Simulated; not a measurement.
Run report: GeNH3Cl3, molecular dynamics (part 1 of 5)

GeNH3Cl3, multiplicity 2, computed with UHF/def2-SVP.

It belongs to a series of runs on one base structure; here: dynamics from the highest image of the converged band. Figures and captions count atoms from 1; the log counts them from 0 in places.

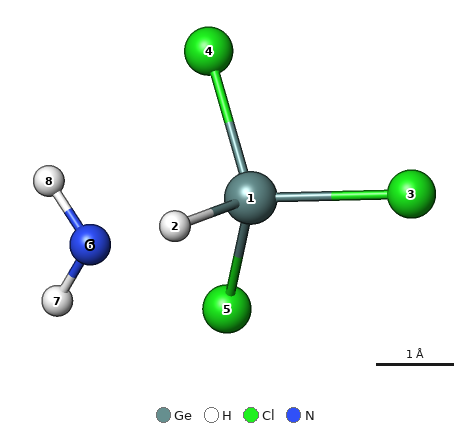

*The structure as given in the input (ball-and-stick view, seen at a tilt; atoms are numbered from 1 in the order of the input). Sticks mark near contacts.*

Bond lengths as drawn: Cl–Ge 2.15 to 2.16 Å, Ge–H 1.71 Å and H–N 1.01 Å.

Input
```yaml
crystal:
  periodic: [false, false, false]
  atoms:
    - { symbol: Ge, position_ang: [0.150986, 0.019759, 0.187566] }
    - { symbol: H, position_ang: [0.459235, -0.059052, 1.86481] }
    - { symbol: Cl, position_ang: [1.904718, -0.096797, -1.049549] }
    - { symbol: Cl, position_ang: [-0.862198, 1.865232, -0.278149] }
    - { symbol: Cl, position_ang: [-1.166783, -1.588141, -0.384555] }
    - { symbol: "N", position_ang: [0.242991, -0.080844, 3.198431] }
    - { symbol: H, position_ang: [-0.434331, -0.832843, 3.267145] }
    - { symbol: H, position_ang: [-0.292319, 0.772687, 3.316402] }
magnetization:
  spin_polarized: true
  initial_magnetization: 1
basis:
  gaussian: { orbitals: def2-SVP }
hamiltonian:
  xc: hf
md:
  timestep: 0.5
  n_steps: 200
  ensemble: nve
  temperature: 300.0
  initial_velocities: maxwell_boltzmann
  seed: 9573
```

Machine: 4 threads of Arm Neoverse V1, 24 GiB of memory available, shared host.

Launch command:
```bash
dft run input.yaml --threads 4 --pin off --max-ram 5120MiB --backend cpu --events-out ev --progress --plain --runs-dir out
```

Output
```
Engine: dft, aarch64-unknown-linux-gnu
Functional definition: HF
  exchange = exact_x
  correlation = 0
1171 factors; integrals over basis functions are off by at most 3.4e-4 eV
mean field evaluation 1: about -95490.9811 eV, gradient 2.5e1 eV
mean field evaluation 2: about -95490.9832 eV, gradient 2.5e1 eV
mean field evaluation 4: about -95494.6679 eV, gradient 3.2e0 eV
mean field evaluation 8: about -95494.9270 eV, gradient 2.7e-1 eV
mean field -95494.93260451 eV, -3509.3740444255 hartree, gradient 1.5e-5 eV, S^2 0.796364; 0 other end points of the search recorded, 0 dependent functions left out
the calculation of the forces begins
reference -95494.93260451 eV, -3509.3740444255 hartree; 47, 46 occupied and 68, 69 virtual orbitals, 1171 factors
md step     0: t =     0.00 fs  T =   300.0 K  F+E_penalty+E_count = -95494.93260451 eV  E_kin = 0.232668 eV  conserved = -95494.69993651 eV  (48 SCF iters)
these checks for a lower state are left out or cut short: starts, cluster_reference, orbital_swaps, neighbouring_geometries, increment
1171 factors; integrals over basis functions are off by at most 3.4e-4 eV
mean field evaluation 16: about -95494.9286 eV, gradient 8.9e-4 eV
mean field -95494.93182826 eV, -3509.3740158989 hartree, gradient 3.9e-5 eV, S^2 0.796545; 0 other end points of the search recorded, 0 dependent functions left out
the calculation of the forces begins
reference -95494.93182826 eV, -3509.3740158989 hartree; 47, 46 occupied and 68, 69 virtual orbitals, 1171 factors
md step     1: t =     0.50 fs  T =   299.0 K  F+E_penalty+E_count = -95494.93182826 eV  E_kin = 0.231900 eV  conserved = -95494.69992802 eV  (35 SCF iters)
[... from here on the SCF iterations and repeated set-up lines of each step are left out, up to the last step ...]
md step     2: t =     1.00 fs  T =   296.2 K  F+E_penalty+E_count = -95494.92964277 eV  E_kin = 0.229740 eV  conserved = -95494.69990257 eV  (35 SCF iters)
md step     3: t =     1.50 fs  T =   292.1 K  F+E_penalty+E_count = -95494.92644808 eV  E_kin = 0.226578 eV  conserved = -95494.69987027 eV  (35 SCF iters)
md step     4: t =     2.00 fs  T =   287.4 K  F+E_penalty+E_count = -95494.92275313 eV  E_kin = 0.222910 eV  conserved = -95494.69984307 eV  (36 SCF iters)
md step     5: t =     2.50 fs  T =   282.6 K  F+E_penalty+E_count = -95494.91898887 eV  E_kin = 0.219160 eV  conserved = -95494.69982930 eV  (35 SCF iters)
md step     6: t =     3.00 fs  T =   277.9 K  F+E_penalty+E_count = -95494.91538153 eV  E_kin = 0.215553 eV  conserved = -95494.69982863 eV  (36 SCF iters)
md step     7: t =     3.50 fs  T =   273.5 K  F+E_penalty+E_count = -95494.91195433 eV  E_kin = 0.212121 eV  conserved = -95494.69983302 eV  (35 SCF iters)
md step     8: t =     4.00 fs  T =   269.3 K  F+E_penalty+E_count = -95494.90865239 eV  E_kin = 0.208822 eV  conserved = -95494.69983055 eV  (35 SCF iters)
md step     9: t =     4.50 fs  T =   265.3 K  F+E_penalty+E_count = -95494.90552870 eV  E_kin = 0.205718 eV  conserved = -95494.69981091 eV  (35 SCF iters)
md step    10: t =     5.00 fs  T =   261.9 K  F+E_penalty+E_count = -95494.90290707 eV  E_kin = 0.203139 eV  conserved = -95494.69976827 eV  (34 SCF iters)
md step    11: t =     5.50 fs  T =   260.2 K  F+E_penalty+E_count = -95494.90147249 eV  E_kin = 0.201771 eV  conserved = -95494.69970165 eV  (35 SCF iters)
md step    12: t =     6.00 fs  T =   261.3 K  F+E_penalty+E_count = -95494.90229181 eV  E_kin = 0.202682 eV  conserved = -95494.69961022 eV  (33 SCF iters)
md step    13: t =     6.50 fs  T =   267.3 K  F+E_penalty+E_count = -95494.90683054 eV  E_kin = 0.207343 eV  conserved = -95494.69948727 eV  (34 SCF iters)
md step    14: t =     7.00 fs  T =   280.8 K  F+E_penalty+E_count = -95494.91706509 eV  E_kin = 0.217752 eV  conserved = -95494.69931298 eV  (35 SCF iters)
md step    15: t =     7.50 fs  T =   305.3 K  F+E_penalty+E_count = -95494.93580486 eV  E_kin = 0.236755 eV  conserved = -95494.69904982 eV  (34 SCF iters)
md step    16: t =     8.00 fs  T =   346.4 K  F+E_penalty+E_count = -95494.96730073 eV  E_kin = 0.268651 eV  conserved = -95494.69864941 eV  (34 SCF iters)
md step    17: t =     8.50 fs  T =   412.5 K  F+E_penalty+E_count = -95495.01803911 eV  E_kin = 0.319942 eV  conserved = -95494.69809722 eV  (39 SCF iters)
md step    18: t =     9.00 fs  T =   515.1 K  F+E_penalty+E_count = -95495.09703388 eV  E_kin = 0.399476 eV  conserved = -95494.69755752 eV  (37 SCF iters)
md step    19: t =     9.50 fs  T =   665.2 K  F+E_penalty+E_count = -95495.21352907 eV  E_kin = 0.515881 eV  conserved = -95494.69764776 eV  (37 SCF iters)
md step    20: t =    10.00 fs  T =   862.4 K  F+E_penalty+E_count = -95495.36839906 eV  E_kin = 0.668831 eV  conserved = -95494.69956844 eV  (36 SCF iters)
md step    21: t =    10.50 fs  T =  1074.2 K  F+E_penalty+E_count = -95495.53765436 eV  E_kin = 0.833126 eV  conserved = -95494.70452815 eV  (34 SCF iters)
md step    22: t =    11.00 fs  T =  1217.5 K  F+E_penalty+E_count = -95495.65654022 eV  E_kin = 0.944279 eV  conserved = -95494.71226128 eV  (32 SCF iters)
md step    23: t =    11.50 fs  T =  1173.2 K  F+E_penalty+E_count = -95495.62821000 eV  E_kin = 0.909871 eV  conserved = -95494.71833937 eV  (28 SCF iters)
md step    24: t =    12.00 fs  T =   881.8 K  F+E_penalty+E_count = -95495.39656512 eV  E_kin = 0.683886 eV  conserved = -95494.71267942 eV  (29 SCF iters)
md step    25: t =    12.50 fs  T =   504.6 K  F+E_penalty+E_count = -95495.08400024 eV  E_kin = 0.391324 eV  conserved = -95494.69267597 eV  (29 SCF iters)
md step    26: t =    13.00 fs  T =   394.0 K  F+E_penalty+E_count = -95494.98928045 eV  E_kin = 0.305557 eV  conserved = -95494.68372349 eV  (28 SCF iters)
md step    27: t =    13.50 fs  T =   688.1 K  F+E_penalty+E_count = -95495.23476898 eV  E_kin = 0.533682 eV  conserved = -95494.70108673 eV  (38 SCF iters)
md step    28: t =    14.00 fs  T =  1109.0 K  F+E_penalty+E_count = -95495.57763264 eV  E_kin = 0.860080 eV  conserved = -95494.71755252 eV  (29 SCF iters)
md step    29: t =    14.50 fs  T =  1338.1 K  F+E_penalty+E_count = -95495.75572562 eV  E_kin = 1.037743 eV  conserved = -95494.71798291 eV  (28 SCF iters)
md step    30: t =    15.00 fs  T =  1306.1 K  F+E_penalty+E_count = -95495.72371191 eV  E_kin = 1.012937 eV  conserved = -95494.71077509 eV  (32 SCF iters)
md step    31: t =    15.50 fs  T =  1109.1 K  F+E_penalty+E_count = -95495.56431013 eV  E_kin = 0.860200 eV  conserved = -95494.70410964 eV  (34 SCF iters)
md step    32: t =    16.00 fs  T =   860.9 K  F+E_penalty+E_count = -95495.36786724 eV  E_kin = 0.667676 eV  conserved = -95494.70019145 eV  (36 SCF iters)
md step    33: t =    16.50 fs  T =   635.1 K  F+E_penalty+E_count = -95495.19100750 eV  E_kin = 0.492566 eV  conserved = -95494.69844194 eV  (32 SCF iters)
md step    34: t =    17.00 fs  T =   467.5 K  F+E_penalty+E_count = -95495.06033145 eV  E_kin = 0.362548 eV  conserved = -95494.69778362 eV  (33 SCF iters)
md step    35: t =    17.50 fs  T =   372.8 K  F+E_penalty+E_count = -95494.98657450 eV  E_kin = 0.289141 eV  conserved = -95494.69743325 eV  (35 SCF iters)
md step    36: t =    18.00 fs  T =   359.2 K  F+E_penalty+E_count = -95494.97564862 eV  E_kin = 0.278585 eV  conserved = -95494.69706362 eV  (34 SCF iters)
md step    37: t =    18.50 fs  T =   434.0 K  F+E_penalty+E_count = -95495.03338465 eV  E_kin = 0.336602 eV  conserved = -95494.69678247 eV  (34 SCF iters)
md step    38: t =    19.00 fs  T =   601.9 K  F+E_penalty+E_count = -95495.16395402 eV  E_kin = 0.466842 eV  conserved = -95494.69711152 eV  (31 SCF iters)
md step    39: t =    19.50 fs  T =   855.4 K  F+E_penalty+E_count = -95495.36231366 eV  E_kin = 0.663407 eV  conserved = -95494.69890671 eV  (31 SCF iters)
md step    40: t =    20.00 fs  T =  1158.8 K  F+E_penalty+E_count = -95495.60190725 eV  E_kin = 0.898756 eV  conserved = -95494.70315090 eV  (31 SCF iters)
md step    41: t =    20.50 fs  T =  1432.3 K  F+E_penalty+E_count = -95495.82126633 eV  E_kin = 1.110868 eV  conserved = -95494.71039856 eV  (30 SCF iters)
md step    42: t =    21.00 fs  T =  1549.2 K  F+E_penalty+E_count = -95495.92024840 eV  E_kin = 1.201490 eV  conserved = -95494.71875876 eV  (30 SCF iters)
md step    43: t =    21.50 fs  T =  1389.6 K  F+E_penalty+E_count = -95495.79779808 eV  E_kin = 1.077707 eV  conserved = -95494.72009116 eV  (29 SCF iters)
md step    44: t =    22.00 fs  T =   994.7 K  F+E_penalty+E_count = -95495.47523541 eV  E_kin = 0.771419 eV  conserved = -95494.70381681 eV  (29 SCF iters)
md step    45: t =    22.50 fs  T =   687.6 K  F+E_penalty+E_count = -95495.21627905 eV  E_kin = 0.533259 eV  conserved = -95494.68301994 eV  (28 SCF iters)
md step    46: t =    23.00 fs  T =   798.9 K  F+E_penalty+E_count = -95495.31008381 eV  E_kin = 0.619606 eV  conserved = -95494.69047773 eV  (28 SCF iters)
md step    47: t =    23.50 fs  T =  1215.5 K  F+E_penalty+E_count = -95495.65597516 eV  E_kin = 0.942676 eV  conserved = -95494.71329932 eV  (28 SCF iters)
md step    48: t =    24.00 fs  T =  1547.9 K  F+E_penalty+E_count = -95495.92146377 eV  E_kin = 1.200496 eV  conserved = -95494.72096791 eV  (28 SCF iters)
md step    49: t =    24.50 fs  T =  1599.9 K  F+E_penalty+E_count = -95495.95591805 eV  E_kin = 1.240809 eV  conserved = -95494.71510947 eV  (29 SCF iters)
md step    50: t =    25.00 fs  T =  1426.3 K  F+E_penalty+E_count = -95495.81334206 eV  E_kin = 1.106202 eV  conserved = -95494.70713960 eV  (29 SCF iters)
md step    51: t =    25.50 fs  T =  1157.6 K  F+E_penalty+E_count = -95495.59955032 eV  E_kin = 0.897795 eV  conserved = -95494.70175503 eV  (30 SCF iters)
md step    52: t =    26.00 fs  T =   895.2 K  F+E_penalty+E_count = -95495.39318421 eV  E_kin = 0.694247 eV  conserved = -95494.69893712 eV  (40 SCF iters)
md step    53: t =    26.50 fs  T =   696.7 K  F+E_penalty+E_count = -95495.23791873 eV  E_kin = 0.540338 eV  conserved = -95494.69758090 eV  (31 SCF iters)
md step    54: t =    27.00 fs  T =   591.6 K  F+E_penalty+E_count = -95495.15569767 eV  E_kin = 0.458796 eV  conserved = -95494.69690159 eV  (30 SCF iters)
md step    55: t =    27.50 fs  T =   594.3 K  F+E_penalty+E_count = -95495.15759434 eV  E_kin = 0.460942 eV  conserved = -95494.69665271 eV  (30 SCF iters)
md step    56: t =    28.00 fs  T =   709.6 K  F+E_penalty+E_count = -95495.24734924 eV  E_kin = 0.550329 eV  conserved = -95494.69702026 eV  (32 SCF iters)
md step    57: t =    28.50 fs  T =   928.4 K  F+E_penalty+E_count = -95495.41857480 eV  E_kin = 0.720055 eV  conserved = -95494.69852002 eV  (31 SCF iters)
md step    58: t =    29.00 fs  T =  1218.9 K  F+E_penalty+E_count = -95495.64723607 eV  E_kin = 0.945316 eV  conserved = -95494.70192030 eV  (30 SCF iters)
md step    59: t =    29.50 fs  T =  1512.9 K  F+E_penalty+E_count = -95495.88125640 eV  E_kin = 1.173353 eV  conserved = -95494.70790308 eV  (30 SCF iters)
md step    60: t =    30.00 fs  T =  1699.7 K  F+E_penalty+E_count = -95496.03388902 eV  E_kin = 1.318219 eV  conserved = -95494.71567028 eV  (29 SCF iters)
md step    61: t =    30.50 fs  T =  1654.7 K  F+E_penalty+E_count = -95496.00322900 eV  E_kin = 1.283353 eV  conserved = -95494.71987642 eV  (28 SCF iters)
md step    62: t =    31.00 fs  T =  1349.8 K  F+E_penalty+E_count = -95495.75756267 eV  E_kin = 1.046883 eV  conserved = -95494.71067933 eV  (28 SCF iters)
md step    63: t =    31.50 fs  T =   993.9 K  F+E_penalty+E_count = -95495.46142266 eV  E_kin = 0.770814 eV  conserved = -95494.69060837 eV  (27 SCF iters)
md step    64: t =    32.00 fs  T =   923.9 K  F+E_penalty+E_count = -95495.40366919 eV  E_kin = 0.716568 eV  conserved = -95494.68710121 eV  (28 SCF iters)
md step    65: t =    32.50 fs  T =  1196.1 K  F+E_penalty+E_count = -95495.63292882 eV  E_kin = 0.927656 eV  conserved = -95494.70527264 eV  (27 SCF iters)
md step    66: t =    33.00 fs  T =  1518.0 K  F+E_penalty+E_count = -95495.89450367 eV  E_kin = 1.177279 eV  conserved = -95494.71722462 eV  (27 SCF iters)
md step    67: t =    33.50 fs  T =  1643.4 K  F+E_penalty+E_count = -95495.98967029 eV  E_kin = 1.274574 eV  conserved = -95494.71509649 eV  (28 SCF iters)
md step    68: t =    34.00 fs  T =  1557.9 K  F+E_penalty+E_count = -95495.91680909 eV  E_kin = 1.208273 eV  conserved = -95494.70853588 eV  (28 SCF iters)
md step    69: t =    34.50 fs  T =  1357.3 K  F+E_penalty+E_count = -95495.75637650 eV  E_kin = 1.052694 eV  conserved = -95494.70368261 eV  (28 SCF iters)
md step    70: t =    35.00 fs  T =  1128.9 K  F+E_penalty+E_count = -95495.57660405 eV  E_kin = 0.875562 eV  conserved = -95494.70104249 eV  (33 SCF iters)
md step    71: t =    35.50 fs  T =   925.8 K  F+E_penalty+E_count = -95495.41747554 eV  E_kin = 0.718011 eV  conserved = -95494.69946486 eV  (34 SCF iters)
md step    72: t =    36.00 fs  T =   780.9 K  F+E_penalty+E_count = -95495.30384587 eV  E_kin = 0.605620 eV  conserved = -95494.69822601 eV  (34 SCF iters)
md step    73: t =    36.50 fs  T =   719.4 K  F+E_penalty+E_count = -95495.25523579 eV  E_kin = 0.557957 eV  conserved = -95494.69727922 eV  (33 SCF iters)
md step    74: t =    37.00 fs  T =   759.9 K  F+E_penalty+E_count = -95495.28632373 eV  E_kin = 0.589353 eV  conserved = -95494.69697043 eV  (34 SCF iters)
md step    75: t =    37.50 fs  T =   907.4 K  F+E_penalty+E_count = -95495.40156143 eV  E_kin = 0.703721 eV  conserved = -95494.69784007 eV  (34 SCF iters)
md step    76: t =    38.00 fs  T =  1142.9 K  F+E_penalty+E_count = -95495.58695214 eV  E_kin = 0.886382 eV  conserved = -95494.70057053 eV  (33 SCF iters)
md step    77: t =    38.50 fs  T =  1411.6 K  F+E_penalty+E_count = -95495.80052188 eV  E_kin = 1.094745 eV  conserved = -95494.70577687 eV  (32 SCF iters)
md step    78: t =    39.00 fs  T =  1615.5 K  F+E_penalty+E_count = -95495.96590416 eV  E_kin = 1.252885 eV  conserved = -95494.71301962 eV  (32 SCF iters)
md step    79: t =    39.50 fs  T =  1633.4 K  F+E_penalty+E_count = -95495.98521239 eV  E_kin = 1.266766 eV  conserved = -95494.71844644 eV  (37 SCF iters)
md step    80: t =    40.00 fs  T =  1404.5 K  F+E_penalty+E_count = -95495.80309327 eV  E_kin = 1.089263 eV  conserved = -95494.71383059 eV  (31 SCF iters)
md step    81: t =    40.50 fs  T =  1058.9 K  F+E_penalty+E_count = -95495.51859716 eV  E_kin = 0.821236 eV  conserved = -95494.69736157 eV  (32 SCF iters)
md step    82: t =    41.00 fs  T =   892.0 K  F+E_penalty+E_count = -95495.38048036 eV  E_kin = 0.691763 eV  conserved = -95494.68871748 eV  (31 SCF iters)
md step    83: t =    41.50 fs  T =  1045.0 K  F+E_penalty+E_count = -95495.51093806 eV  E_kin = 0.810451 eV  conserved = -95494.70048706 eV  (32 SCF iters)
md step    84: t =    42.00 fs  T =  1332.6 K  F+E_penalty+E_count = -95495.74631582 eV  E_kin = 1.033499 eV  conserved = -95494.71281640 eV  (31 SCF iters)
md step    85: t =    42.50 fs  T =  1516.6 K  F+E_penalty+E_count = -95495.88967631 eV  E_kin = 1.176199 eV  conserved = -95494.71347727 eV  (31 SCF iters)
md step    86: t =    43.00 fs  T =  1533.8 K  F+E_penalty+E_count = -95495.89858445 eV  E_kin = 1.189516 eV  conserved = -95494.70906860 eV  (30 SCF iters)
md step    87: t =    43.50 fs  T =  1433.8 K  F+E_penalty+E_count = -95495.81766407 eV  E_kin = 1.112001 eV  conserved = -95494.70566278 eV  (31 SCF iters)
md step    88: t =    44.00 fs  T =  1272.5 K  F+E_penalty+E_count = -95495.69055710 eV  E_kin = 0.986871 eV  conserved = -95494.70368642 eV  (31 SCF iters)
md step    89: t =    44.50 fs  T =  1087.4 K  F+E_penalty+E_count = -95495.54527219 eV  E_kin = 0.843338 eV  conserved = -95494.70193395 eV  (33 SCF iters)
md step    90: t =    45.00 fs  T =   912.6 K  F+E_penalty+E_count = -95495.40780028 eV  E_kin = 0.707811 eV  conserved = -95494.69998969 eV  (34 SCF iters)
md step    91: t =    45.50 fs  T =   785.7 K  F+E_penalty+E_count = -95495.30753576 eV  E_kin = 0.609345 eV  conserved = -95494.69819079 eV  (35 SCF iters)
md step    92: t =    46.00 fs  T =   741.4 K  F+E_penalty+E_count = -95495.27204594 eV  E_kin = 0.574984 eV  conserved = -95494.69706145 eV  (34 SCF iters)
md step    93: t =    46.50 fs  T =   801.5 K  F+E_penalty+E_count = -95495.31867534 eV  E_kin = 0.621591 eV  conserved = -95494.69708431 eV  (34 SCF iters)
md step    94: t =    47.00 fs  T =   964.5 K  F+E_penalty+E_count = -95495.44675862 eV  E_kin = 0.748026 eV  conserved = -95494.69873242 eV  (34 SCF iters)
md step    95: t =    47.50 fs  T =  1196.7 K  F+E_penalty+E_count = -95495.63058710 eV  E_kin = 0.928135 eV  conserved = -95494.70245235 eV  (32 SCF iters)
md step    96: t =    48.00 fs  T =  1426.0 K  F+E_penalty+E_count = -95495.81415112 eV  E_kin = 1.105940 eV  conserved = -95494.70821158 eV  (32 SCF iters)
md step    97: t =    48.50 fs  T =  1548.8 K  F+E_penalty+E_count = -95495.91535621 eV  E_kin = 1.201177 eV  conserved = -95494.71417899 eV  (32 SCF iters)
md step    98: t =    49.00 fs  T =  1474.3 K  F+E_penalty+E_count = -95495.85870432 eV  E_kin = 1.143418 eV  conserved = -95494.71528643 eV  (32 SCF iters)
md step    99: t =    49.50 fs  T =  1216.7 K  F+E_penalty+E_count = -95495.65020681 eV  E_kin = 0.943624 eV  conserved = -95494.70658245 eV  (32 SCF iters)
md step   100: t =    50.00 fs  T =   953.3 K  F+E_penalty+E_count = -95495.43393474 eV  E_kin = 0.739331 eV  conserved = -95494.69460415 eV  (32 SCF iters)
md step   101: t =    50.50 fs  T =   890.9 K  F+E_penalty+E_count = -95495.38547573 eV  E_kin = 0.690926 eV  conserved = -95494.69454993 eV  (39 SCF iters)
md step   102: t =    51.00 fs  T =  1039.8 K  F+E_penalty+E_count = -95495.51048133 eV  E_kin = 0.806399 eV  conserved = -95494.70408260 eV  (43 SCF iters)
md step   103: t =    51.50 fs  T =  1239.8 K  F+E_penalty+E_count = -95495.67115312 eV  E_kin = 0.961519 eV  conserved = -95494.70963425 eV  (38 SCF iters)
md step   104: t =    52.00 fs  T =  1364.3 K  F+E_penalty+E_count = -95495.76760294 eV  E_kin = 1.058102 eV  conserved = -95494.70950068 eV  (30 SCF iters)
md step   105: t =    52.50 fs  T =  1383.0 K  F+E_penalty+E_count = -95495.78067097 eV  E_kin = 1.072637 eV  conserved = -95494.70803400 eV  (30 SCF iters)
md step   106: t =    53.00 fs  T =  1306.8 K  F+E_penalty+E_count = -95495.72008146 eV  E_kin = 1.013511 eV  conserved = -95494.70657067 eV  (31 SCF iters)
md step   107: t =    53.50 fs  T =  1157.0 K  F+E_penalty+E_count = -95495.60188374 eV  E_kin = 0.897331 eV  conserved = -95494.70455243 eV  (33 SCF iters)
md step   108: t =    54.00 fs  T =   968.6 K  F+E_penalty+E_count = -95495.45314731 eV  E_kin = 0.751213 eV  conserved = -95494.70193461 eV  (34 SCF iters)
md step   109: t =    54.50 fs  T =   789.8 K  F+E_penalty+E_count = -95495.31180807 eV  E_kin = 0.612501 eV  conserved = -95494.69930737 eV  (35 SCF iters)
md step   110: t =    55.00 fs  T =   670.7 K  F+E_penalty+E_count = -95495.21748495 eV  E_kin = 0.520189 eV  conserved = -95494.69729569 eV  (36 SCF iters)
md step   111: t =    55.50 fs  T =   651.0 K  F+E_penalty+E_count = -95495.20121184 eV  E_kin = 0.504885 eV  conserved = -95494.69632726 eV  (35 SCF iters)
md step   112: t =    56.00 fs  T =   749.5 K  F+E_penalty+E_count = -95495.27798260 eV  E_kin = 0.581255 eV  conserved = -95494.69672802 eV  (34 SCF iters)
md step   113: t =    56.50 fs  T =   957.2 K  F+E_penalty+E_count = -95495.44123504 eV  E_kin = 0.742376 eV  conserved = -95494.69885952 eV  (34 SCF iters)
md step   114: t =    57.00 fs  T =  1230.8 K  F+E_penalty+E_count = -95495.65765040 eV  E_kin = 0.954586 eV  conserved = -95494.70306404 eV  (33 SCF iters)
md step   115: t =    57.50 fs  T =  1488.7 K  F+E_penalty+E_count = -95495.86369007 eV  E_kin = 1.154578 eV  conserved = -95494.70911204 eV  (32 SCF iters)
```

Run time: the run behind this (8 atoms in its input) took 6.5 min of wall time on 4 threads of Arm Neoverse V1. The machine was shared, and the program was a development build.
